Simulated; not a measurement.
# C3H11BSi (SMILES BCC(C)[SiH3]): what the fields show

Input

```
crystal:
  periodic: [false, false, false]
  atoms:
    - {symbol: B, position_ang: [-0.215025, 2.142339, 0.777142]}
    - {symbol: C, position_ang: [0.278063, 0.679476, 0.898921]}
    - {symbol: C, position_ang: [0.351512, -0.188743, -0.357820]}
    - {symbol: C, position_ang: [1.187203, -1.448535, -0.153573]}
    - {symbol: Si, position_ang: [-1.392405, -0.607574, -0.932853]}
    - {symbol: H, position_ang: [-0.528491, 2.756845, 1.756212]}
    - {symbol: H, position_ang: [-0.204769, 2.710390, -0.279049]}
    - {symbol: H, position_ang: [-0.193303, 0.143902, 1.732597]}
    - {symbol: H, position_ang: [1.308231, 0.868175, 1.276398]}
    - {symbol: H, position_ang: [0.799892, 0.409538, -1.161442]}
    - {symbol: H, position_ang: [2.210028, -1.195048, 0.144071]}
    - {symbol: H, position_ang: [0.765250, -2.077676, 0.636092]}
    - {symbol: H, position_ang: [1.246661, -2.054344, -1.061644]}
    - {symbol: H, position_ang: [-1.381363, -1.330138, -2.234338]}
    - {symbol: H, position_ang: [-2.194898, 0.640005, -1.078761]}
    - {symbol: H, position_ang: [-2.059387, -1.471314, 0.082249]}
basis:
  gaussian: {orbitals: def2-TZVPP}
hamiltonian: {xc: pbe0, dispersion: d4}
output: {orbitals: {seedname: orbitals}}
```

Command:

```sh
dft run in.yaml --threads 4 --pin off --events-out ev --progress --plain --max-ram 10444MiB
```

Geometry: PBE0-D4/def2-TZVP.

All numbers below come from RKS PBE0-D4/def2-TZVPP.

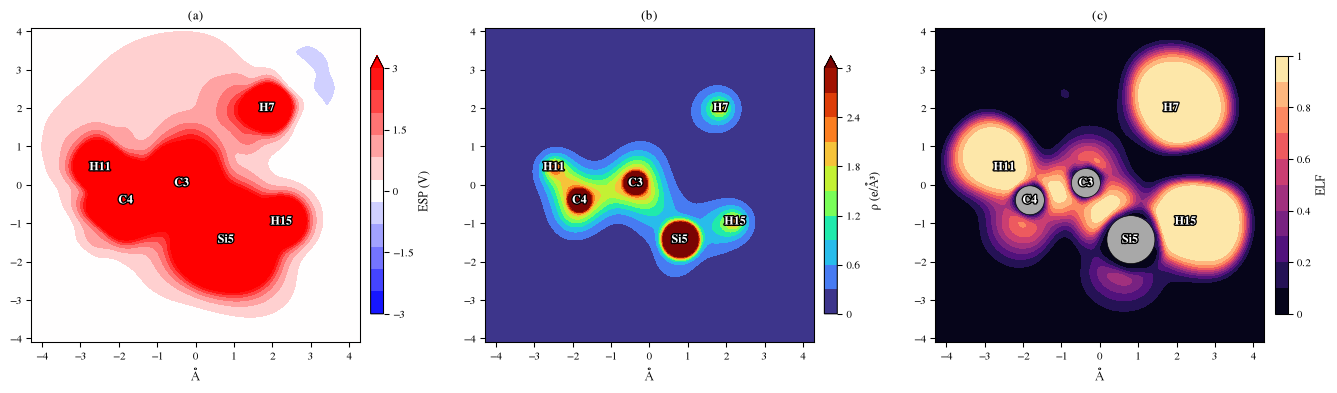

Figure 1. (a) molecular electrostatic potential; (b) electron density; (c) electron localisation function on the plane of atoms C4, C3 and Si5. Grey discs cover the atomic cores in the ELF map.

### What do the fields say about this system?

- The section cuts through C, Si and H sites.
- C–C (1.53 Å): the density is about 1.6 e/Å³ at the midpoint; the ELF peaks at about 0.95 between the atoms, as expected for a shared electron pair.
- C–Si (1.88 Å): ρ at the midpoint is about 0.97 e/Å³; the ELF peaks at about 0.95 between the atoms; localised, covalent bonding.
- C–H (1.09 Å): the density is about 2 e/Å³ at the midpoint; the ELF climbs to about 1 towards the hydrogen, as it does in any bond to H (an ordinary covalent bond to hydrogen).
- Si–H (1.49 Å): the density is about 0.8 e/Å³ at the midpoint; the ELF climbs to about 1 towards the hydrogen.
- In this plane, outside the dense part of the molecule, the potential is most negative (−0.3 V) near H7.

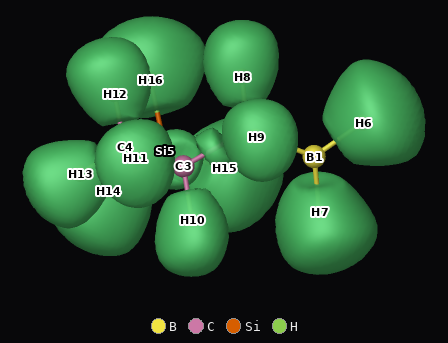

Figure 2. Isosurface of the ELF at 0.8 (green), seen from one side. Core shells and regions of very low density are left out.

### Describe the localisation domains.

The ELF exceeds this value in one region between bonded B–C atoms (shared pairs), two regions between bonded C–C atoms (shared pairs), one region between bonded C–Si atoms (shared pairs) and eleven regions around hydrogen nuclei. Along the contacts the grid gives the following. C–B (1.55 Å): the ELF peaks at about 1 between the atoms (a shared electron pair).

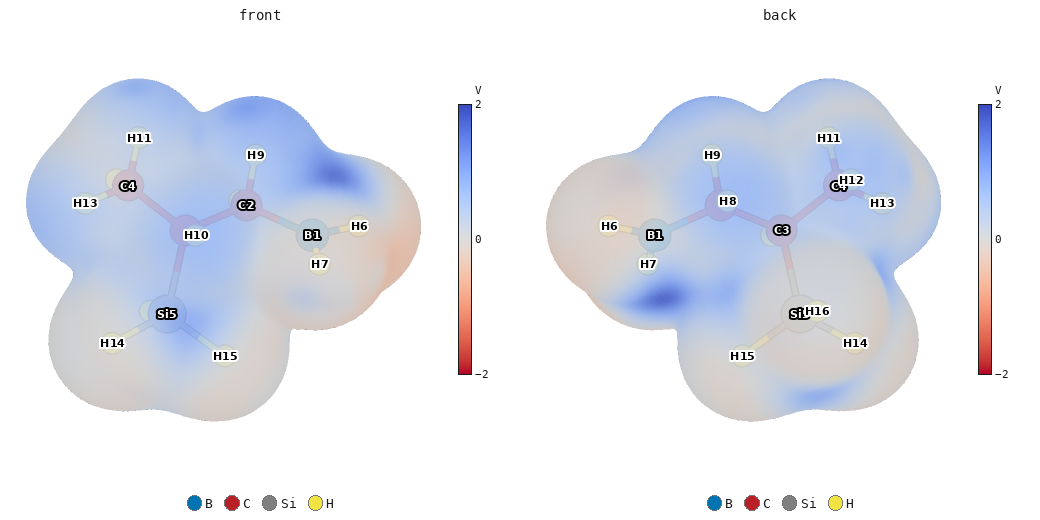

Figure 3. The electrostatic potential painted on the density surface at 0.002 e/bohr³, seen from the front and from behind; red is negative and blue positive.

### Which sites attract a positive test charge, and which a negative one?

A positive charge is drawn to the negative regions and a negative charge to the positive ones. The most negative region (about −0.4 V) lies over H7, the most positive (about +1.5 V) over B1.

Timing: the PBE0-D4/def2-TZVPP single point behind this (16 atoms in its input) took 3.9 s (wall time) on 4 threads of Arm Neoverse V2. The host was shared, and the program was a development build.
